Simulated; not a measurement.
# Os/LiF/Pt, plane by plane

A film of LiF between Os and Pt, with empty space beyond the electrodes. The picture shows the structure after relaxing the atoms with PBE.

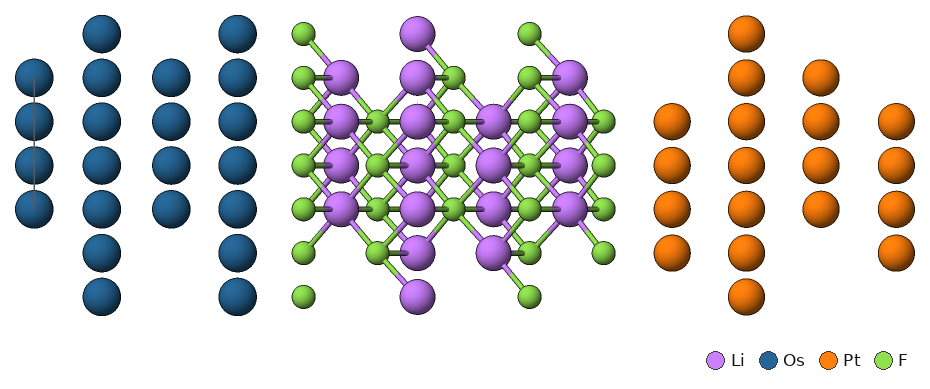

LiF has the rock-salt structure here. Left to right the picture shows four planes of Os, nine planes that each hold Li or F, and four planes of Pt. From its first to its last plane the LiF film measures 9.41 Å. Next to it the electrodes' nearest planes stand 2.07 Å away on the left and 2.15 Å on the right. To share one net in the plane, the materials are stretched (+) or compressed (−) along the interface: LiF by −4.5 % and Pt by −2.0 %.

| plane | atoms | distance to the next (Å) |
| --- | --- | --- |
| 1 | 1 Os | 2.12 |
| 2 | 1 Os | 2.18 |
| 3 | 1 Os | 2.08 |
| 4 | 1 Os | 2.07 |
| 5 | 1 F | 1.18 |
| 6 | 1 Li | 1.14 |
| 7 | 1 F | 1.25 |
| 8 | 1 Li | 1.13 |
| 9 | 1 F | 1.25 |
| 10 | 1 Li | 1.13 |
| 11 | 1 F | 1.26 |
| 12 | 1 Li | 1.06 |
| 13 | 1 F | 2.15 |
| 14 | 1 Pt | 2.33 |
| 15 | 1 Pt | 2.34 |
| 16 | 1 Pt | 2.37 |
| 17 | 1 Pt |  |

Run time: 80 s on 4 threads of Arm Neoverse V1, shared host (relaxation of atoms, PBE, Li4Os4Pt4F5, 17 atoms, k-mesh 12×12×1, cutoff 420 eV).
